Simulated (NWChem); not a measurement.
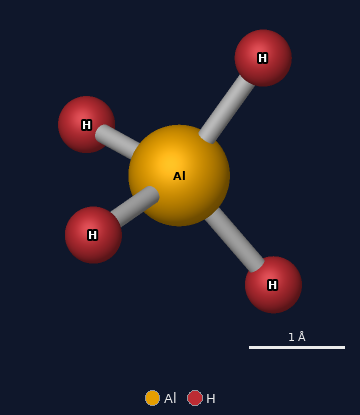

Fig. 1: The input geometry (ball-and-stick view, seen at a tilt). Sticks mark near contacts. Bond lengths as drawn: Al–H 1.63 Å.

## Run report: AlH₄ (charge −1), excited-state calculation (part 1 of 3)

The run: excited-state calculation of AlH₄, charge −1, SMILES [H][Al-]([H])([H])[H]. Method and program: TDA (BP86)/cc-pVDZ-DK, RKS, dispersion D3(0), sfX2C (NWChem 7.3.0).

The geometry comes from this level: GFN2-xTB.

Input
```
START test
TITLE "AlH4"
memory 2200 mb
charge -1
GEOMETRY units bohr noautosym nocenter noautoz
  Al    -0.00274010    -0.00204090    -0.00001890
  H      0.02430188    -0.03650951     3.07471669
  H      2.89135656     0.02456644    -1.04479178
  H     -1.46247795     2.52112142    -0.98292215
  H     -1.45044039    -2.50713744    -1.04700276
END
BASIS "ao basis" spherical bse
  * library cc-pVDZ-DK
END
RELATIVISTIC
  x2c on
END
DFT
  xc becke88 perdew86
  mult 1
  disp vdw 3
  grid fine
  print medium
END
TDDFT
  cis
  nroots 6
  notriplet
END
TASK tddft energy
```

Hardware: 1 thread of AMD EPYC (Zen 5), 64 GiB of memory available, shared host.

Command:
```bash
nwchem test.nw > test.out
```

Output
```
Northwest Computational Chemistry Package (NWChem) 7.3.0
             --------------------------------------------------------

           Job information
           ---------------

    nwchem branch   = 7.3.0
    use scalapack   = T
    input           = test.nw
    prefix          = test.
    data base       = ./test.db
    status          = startup
    nproc           =        1

           Memory information
           ------------------

    heap     =     72089596 doubles =      550.0 Mbytes
    stack    =     72089601 doubles =      550.0 Mbytes
    global   =    144179200 doubles =     1100.0 Mbytes (distinct from heap & stack)
    total    =    288358397 doubles =     2200.0 Mbytes
    verify   = yes
    hardfail = no

           Directory information
           ---------------------

  0 permanent = .
  0 scratch   = .

                                NWChem Input Module
                                -------------------

                                       AlH4
                                       ----

                             Geometry "geometry" -> ""
                             -------------------------

 Output coordinates in a.u. (scale by  1.000000000 to convert to a.u.)

  No.       Tag          Charge          X              Y              Z
 ---- ---------------- ---------- -------------- -------------- --------------
    1 Al                  13.0000    -0.00274010    -0.00204090    -0.00001890
    2 H                    1.0000     0.02430188    -0.03650951     3.07471669
    3 H                    1.0000     2.89135656     0.02456644    -1.04479178
    4 H                    1.0000    -1.46247795     2.52112142    -0.98292215
    5 H                    1.0000    -1.45044039    -2.50713744    -1.04700276

      Atomic Mass
      -----------

      Al                26.981540
      H                  1.007825

 Effective nuclear repulsion energy (a.u.)      18.0977262797

            Nuclear Dipole moment (a.u.)
            ----------------------------
        X                 Y               Z
 ---------------- ---------------- ----------------
    -0.0328812000    -0.0244907900    -0.0002457000

            XYZ format geometry
            -------------------
     5
 geometry
 Al                   -0.00145000    -0.00108000    -0.00001000
 H                     0.01286000    -0.01932000     1.62707012
 H                     1.53004011     0.01300000    -0.55288004
 H                    -0.77391006     1.33412010    -0.52014004
 H                    -0.76754006    -1.32672009    -0.55405004

 ==============================================================================
                                internuclear distances
 ------------------------------------------------------------------------------
       center one      |      center two      | atomic units |       a.u.
 ------------------------------------------------------------------------------
    2 H                |   1 Al               |     3.07505  |     3.07505
    3 H                |   1 Al               |     3.07702  |     3.07702
    4 H                |   1 Al               |     3.07624  |     3.07624
    5 H                |   1 Al               |     3.07693  |     3.07693
 ------------------------------------------------------------------------------
                         number of included internuclear distances:          4
 ==============================================================================

 ==============================================================================
                                 internuclear angles
 ------------------------------------------------------------------------------
        center 1       |       center 2       |       center 3       |  degrees
 ------------------------------------------------------------------------------
    2 H                |   1 Al               |   3 H                |   109.35
    2 H                |   1 Al               |   4 H                |   109.44
    2 H                |   1 Al               |   5 H                |   109.59
    3 H                |   1 Al               |   4 H                |   109.31
    3 H                |   1 Al               |   5 H                |   109.51
    4 H                |   1 Al               |   5 H                |   109.62
 ------------------------------------------------------------------------------
                            number of included internuclear angles:          6
 ==============================================================================

 Summary of "ao basis" -> "" (spherical)
 ------------------------------------------------------------------------------
       Tag                 Description            Shells   Functions and Types
 ---------------- ------------------------------  ------  ---------------------
 *                         cc-pVDZ-DK                 on all atoms

  perdew86 is a nonlocal functional; adding perdew81 local functional.

                                 NWChem DFT Module
                                 -----------------

                                       AlH4

                      Basis "ao basis" -> "ao basis" (spherical)
                      -----
  [basis functions not shown]

 Summary of "ao basis" -> "ao basis" (spherical)
 ------------------------------------------------------------------------------
       Tag                 Description            Shells   Functions and Types
 ---------------- ------------------------------  ------  ---------------------
 Al                        cc-pVDZ-DK                8       18   4s3p1d
 H                         cc-pVDZ-DK                3        5   2s1p

 Summary of "ao basis" -> "ao basis" (spherical)
 ------------------------------------------------------------------------------
       Tag                 Description            Shells   Functions and Types
 ---------------- ------------------------------  ------  ---------------------
 Al                        cc-pVDZ-DK                8       18   4s3p1d
 H                         cc-pVDZ-DK                3        5   2s1p

  Caching 1-el integrals

            General Information
            -------------------
          SCF calculation type: DFT
          Wavefunction type:  closed shell.
          No. of atoms     :     5
          No. of electrons :    18
           Alpha electrons :     9
            Beta electrons :     9
          Charge           :    -1
          Spin multiplicity:     1
          Use of symmetry is: off; symmetry adaption is: off
          Maximum number of iterations:  50
          AO basis - number of functions:    38
                     number of shells:    20
          Convergence on energy requested:  1.00D-06
          Convergence on density requested:  1.00D-05
          Convergence on gradient requested:  5.00D-04

              XC Information
              --------------
                    Becke 1988 Exchange Functional  1.000
                Perdew 1981 Correlation Functional  1.000 local
                Perdew 1986 Correlation Functional  1.000 non-local

             Grid Information
             ----------------
          Grid used for XC integration:  fine
          Radial quadrature: Mura-Knowles
          Angular quadrature: Lebedev.
          Tag              B.-S. Rad. Rad. Pts. Rad. Cut. Ang. Pts.
          ---              ---------- --------- --------- ---------
          Al                  1.25      123           8.0       770
          H                   0.35       60           9.0       590
          Grid pruning is: on
          Number of quadrature shells:   363
          Spatial weights used:  Erf1

          Convergence Information
          -----------------------
          Convergence aids based upon iterative change in
          total energy or number of iterations.
          Levelshifting, if invoked, occurs when the
          HOMO/LUMO gap drops below (HL_TOL):  1.00D-02
          DIIS, if invoked, will attempt to extrapolate
          using up to (NFOCK): 10 stored Fock matrices.

                    Damping( 0%)  Levelshifting(0.5)       DIIS
                  --------------- ------------------- ---------------
          dE  on:    start            ASAP                start
          dE off:    2 iters         50 iters            50 iters

      Screening Tolerance Information
      -------------------------------
          Density screening/tol_rho:  1.00D-10
          AO Gaussian exp screening on grid/accAOfunc:  14
          CD Gaussian exp screening on grid/accCDfunc:  20
          XC Gaussian exp screening on grid/accXCfunc:  20
          Schwarz screening/accCoul:  1.00D-08

 dft: using X2C
      Dispersion Parameters
      ---------------------

             DFT-D3 Model
          s6 scale factor  :        1.000000000000
          s8 scale factor  :        1.683000000000
          sr6 scale factor :        1.139000000000
          sr8 scale factor :        1.000000000000
              vdW contrib  :       -0.001107434919

      Superposition of Atomic Density Guess
      -------------------------------------

 Sum of atomic energies:        -243.79106049
 allocating g_x2c                   38
 calling calc_x2c_1e_scalar
 entering x2c_1e_scalar
 x2c_1e_scalar: nu, nc =                   69                   38
 x2c INFO: the operator will be calculated in an
  uncontracted auxiliary basis
 x2c_1e_scalar: T,V,S done
 x2c_1e_scalar: u2c mem done
 x2c_1e_scalar: u2c done
 x2c_1e_scalar: dens c2u start
 x2c_1e_scalar: dens c2u step1
 x2c_1e_scalar: dens c2u done
 g_densu, g_dens(1) =                  -998                 -993
 x2c_1e_scalar: debug S:
 x2c_1e_scalar: tr(P * S) :    0.1700000E+02
 x2c_1e_scalar: debug T:
 x2c_1e_scalar: tr(P * T) :    0.2470292E+03
 x2c_1e_scalar: debug V:
 x2c_1e_scalar: tr(P * V) :   -0.6214573E+03
 x2c_1e_scalar: 1e energy :   -0.3744281E+03
 x2c_1e_scalar: calculating analytic p.Vp integrals
 x2c_1e_scalar: skipping numerical W integrals
 calling ga_pdsygv replacement sequence of routines
 calling ga_solve
 info from ga_solve:                    1
 largest element in A'X'-B':    2.6645352591003757E-015
 x2c_1e_scalar: u2c trafo of result
 leaving x2c_1e_scalar

      Superposition of Atomic Density Guess
      -------------------------------------

 Sum of atomic energies:        -243.79106049

 Renormalizing density from      17.00 to     18

      Non-variational initial energy
      ------------------------------

 Total energy =    -252.164081
 1-e energy   =    -396.453302
 2-e energy   =     126.191495
 HOMO         =      -0.049248
 LUMO         =       0.331221

   Time after variat. SCF:      0.3
   Time prior to 1st pass:      0.3

 Grid_pts file          = ./test.gridpts.0
 Record size in doubles =  12289        No. of grid_pts per rec  =   3070
 Max. records in memory =    102        Max. recs in file   = *********

           Memory utilization after 1st SCF pass:
           Heap Space remaining (MW):       37.28            37277540
          Stack Space remaining (MW):       72.09            72089228

   convergence    iter        energy       DeltaE   RMS-Dens  Diis-err    time
 ---------------- ----- ----------------- --------- --------- ---------  ------
 d= 0,ls=0.0,diis     1   -245.2050101010 -2.63D+02  3.47D-02  6.64D-01     0.7
 d= 0,ls=0.0,diis     2   -245.2476047880 -4.26D-02  1.65D-02  2.29D-01     1.1
 d= 0,ls=0.0,diis     3   -245.2984392609 -5.08D-02  2.35D-03  5.41D-03     1.4
 d= 0,ls=0.0,diis     4   -245.2998624532 -1.42D-03  9.40D-05  4.94D-06     1.8
 d= 0,ls=0.0,diis     5   -245.2998638054 -1.35D-06  1.74D-05  3.67D-07     2.2
 d= 0,ls=0.0,diis     6   -245.2998639104 -1.05D-07  2.02D-06  1.49D-09     2.5

         Total DFT energy =     -245.299863910435
      One electron energy =     -380.080009641140
           Coulomb energy =      137.051010653907
    Exchange-Corr. energy =      -20.367483767958
 Nuclear repulsion energy =       18.097726279675

    Dispersion correction =       -0.001107434919

 Numeric. integr. density =       18.000000299569

     Total iterative time =      2.2s

                       DFT Final Molecular Orbital Analysis
                       ------------------------------------

 Vector    1  Occ=2.000000D+00  E=-5.528775D+01
              MO Center= -1.5D-03, -1.1D-03, -1.0D-05, r^2= 5.4D-03
   Bfn.  Coefficient  Atom+Function         Bfn.  Coefficient  Atom+Function
  ----- ------------  ---------------      ----- ------------  ---------------
     1      0.999980  1 Al s

 Vector    2  Occ=2.000000D+00  E=-3.698939D+00
              MO Center= -1.5D-03, -1.1D-03, -1.4D-05, r^2= 1.3D-01
   Bfn.  Coefficient  Atom+Function         Bfn.  Coefficient  Atom+Function
  ----- ------------  ---------------      ----- ------------  ---------------
     2      1.010114  1 Al s

 Vector    3  Occ=2.000000D+00  E=-2.284125D+00
              MO Center= -1.3D-03, -1.0D-03, -1.1D-04, r^2= 1.3D-01
   Bfn.  Coefficient  Atom+Function         Bfn.  Coefficient  Atom+Function
  ----- ------------  ---------------      ----- ------------  ---------------
     5      0.931843  1 Al px                 6     -0.273447  1 Al py
     7     -0.246039  1 Al pz
```

The NWChem run behind this (5 atoms in its input) took 12 s of wall time on one thread of AMD EPYC 9R45 (Zen 5). The machine was shared, so the time is rough.
